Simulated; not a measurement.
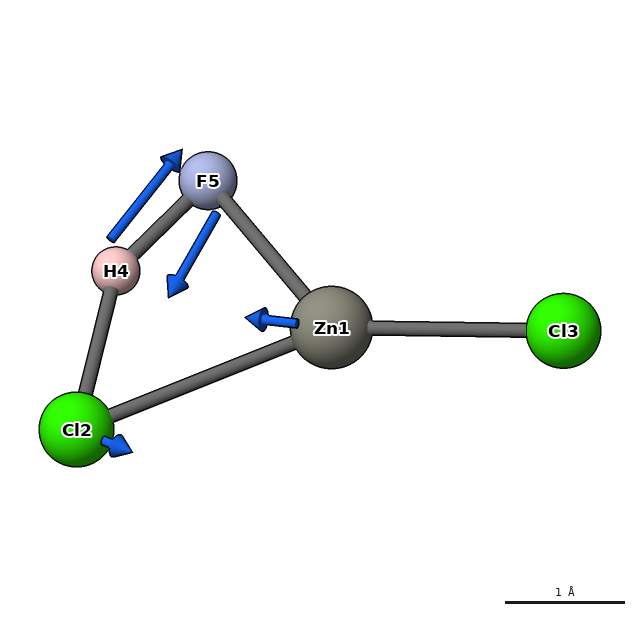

Arrows show the forces on the atoms, 0.6 Å of arrow for 1 eV/Å; forces under a tenth of the largest aren't drawn. Level of theory: PBE0-D4/def2-SVP.

On which atom is the force largest, and how large is it?

On H4: 1.74 eV/Å.

Along which bond is the force strongest?

H4–F5, now 1.125 Å: the forces pull its atoms together, so a first step downhill shortens it.

List the force components in the frame of the picture (x right, y up, z towards the viewer), in eV/Å.

```tsv
atom	Fx	Fy	Fz
Zn1	−0.75	0.09	−0.34
Cl2	0.42	−0.17	0.28
Cl3	−0.01	0.00	0.00
H4	1.02	1.29	−0.56
F5	−0.69	−1.20	0.62
```

Cost: the PBE0-D4/def2-SVP run behind this (5 atoms in its input) took 50 s on 4 threads of Intel Xeon at 2.5 GHz. The host was shared with other jobs. The program was a development build.
